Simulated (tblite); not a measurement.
## Nudged elastic band, with input and output: PF$_{5}$

- system: PF$_{5}$ (pentafluorophosphorane), SMILES FP(F)(F)(F)F
- method: GFN2-xTB climbing-image nudged elastic band, gas phase (tblite 0.8.0)

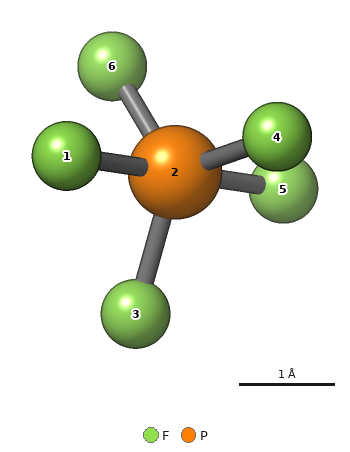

**Figure 1.** The structure (ball-and-stick view, seen at a tilt; atoms are numbered from 1 in the order of the input).

Input:
```
{"job": {"xc": "GFN2-xTB", "basis": "xTB", "kind": "neb"}, "charge": 0, "multiplicity": 1}
F      0.926337     1.273116    -0.252058
P      0.000540     0.000316    -0.035102
F      0.483280    -0.583196    -1.398271
F     -1.255645     0.922820     0.016975
F     -0.925158    -1.272512     0.181952
F      0.773768    -0.338554     1.275980
```

The first line tells a small driver script what to run in tblite; the rest is the geometry in Å.

Launched with:
```bash
OMP_NUM_THREADS=1 python <driver script> task.json out
```

The program's output:
```
image   E - E0 / eV
  0       0.0000
  1       0.0275
  2       0.0690
  3       0.0852
  4       0.0628
  5       0.0215
  6       0.0000
```

Results in brief:

| quantity | value |
| --- | --- |
| outcome | converged |
| forward barrier | 0.085 eV |
| hardware | 1 CPU thread, shared host |
| peak memory | 0.19 GiB |

Timing: the tblite run behind this (6 atoms in its input) took 0.38 s (wall time) on one thread of Arm Neoverse V2. The machine was shared with other jobs, which can slow a run.
